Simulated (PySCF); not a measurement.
**Geometry relaxation of P2H2**

The run: geometry relaxation of P2H2 (phosphanylidenephosphane), SMILES P=P. Method and program: PBE0-D3(BJ)/def2-SVP geometry optimisation, gas phase (PySCF 2.14.0).

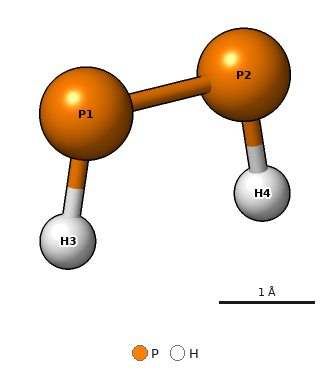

**Figure 1.** The structure as given in the input (ball-and-stick view, seen at an oblique angle; atoms are numbered from 1 in the order of the input).

Summary

- outcome: converged
- total energy: −683.399265 hartree
- dipole moment: 1.48 D
- point group: C2v
- hardware: 1 CPU thread, shared host
- wall time: 2 s
- peak memory: 0.25 GiB

The input
```
{"job": {"xc": "PBE0", "basis": "def2-SVP", "d3": "d3bj", "grid": 1, "kind": "geom"}, "charge": 0, "multiplicity": 1}
P     -1.013715     0.685769     0.012319
P      1.013996     0.700548     0.007163
H     -1.241766    -0.697695    -0.028142
H      1.261953    -0.679077    -0.037049
```

The first line tells a small driver script what to run in PySCF; the rest is the geometry in Å.

Run as:
```bash
OMP_NUM_THREADS=1 python <driver script> task.json out
```

What the program printed
```
step   0  E = -683.39846227  max force = 0.013391
step   1  E = -683.39921987  max force = 0.003031
step   2  E = -683.39926509  max force = 0.000236
step   3  E = -683.39926525  max force = 0.000026
optimisation converged
```

Trajectory as extended XYZ (Å, eV, eV/Å), 4 frames, from step=0 to step=3
```
4
Properties=species:S:1:pos:R:3:forces:R:3 step=0 energy=-18596.21936
P    -1.0137    0.6858    0.0123   -0.0699   0.6799   0.0237
P     1.0140    0.7006    0.0072    0.0589   0.6886   0.0186
H    -1.2418   -0.6977   -0.0281   -0.0957  -0.6816  -0.0226
H     1.2619   -0.6791   -0.0370    0.1068  -0.6869  -0.0198
4
Properties=species:S:1:pos:R:3:forces:R:3 step=1 energy=-18596.23998
P    -1.0173    0.7051    0.0147   -0.0502  -0.1556  -0.0045
P     1.0167    0.7210    0.0064    0.0522  -0.1554  -0.0045
H    -1.2463   -0.7176   -0.0285    0.0201   0.1552   0.0048
H     1.2673   -0.6981   -0.0384   -0.0221   0.1558   0.0043
4
Properties=species:S:1:pos:R:3:forces:R:3 step=2 energy=-18596.24121
P    -1.0180    0.7010    0.0156   -0.0095  -0.0122   0.0000
P     1.0169    0.7178    0.0057    0.0088  -0.0119  -0.0002
H    -1.2457   -0.7147   -0.0276    0.0027   0.0121   0.0003
H     1.2673   -0.6939   -0.0396   -0.0020   0.0120   0.0000
4
Properties=species:S:1:pos:R:3:forces:R:3 step=3 energy=-18596.24121
P    -1.0185    0.7002    0.0170   -0.0013   0.0003   0.0003
P     1.0166    0.7181    0.0048    0.0008   0.0003   0.0002
H    -1.2450   -0.7150   -0.0263    0.0004  -0.0005  -0.0001
H     1.2673   -0.6930   -0.0413    0.0002  -0.0001  -0.0004
```

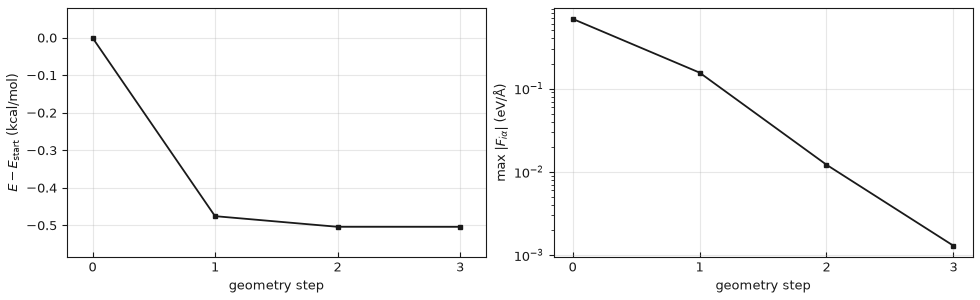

**Figure 2.** Progress of the relaxation, step by step (steps are counted from 0).

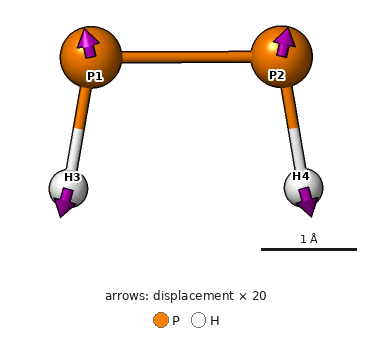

**Figure 3.** The starting structure with the displacements as pink arrows, magnified 20 times (ball-and-stick view, seen at a tilt). The two geometries are laid on each other by the best rigid fit. Over 3 geometry steps the energy falls by 0.50 kcal/mol. Largest force component: 0.69 eV/Å at the start, 0.0013 eV/Å at the end. The largest moves after the best rigid fit, 0.016 Å, are those of P1, P2, H3 and H4. Largest moves by element: H 0.016 Å, P 0.016 Å. Distances before and after: P1–H3 1.403 → 1.434 Å, P1–P2 2.028 → 2.035 Å. (Atoms are counted from 1 in the order of the input.)

Hardware: one thread of Arm Neoverse V1. The machine was shared with other jobs.
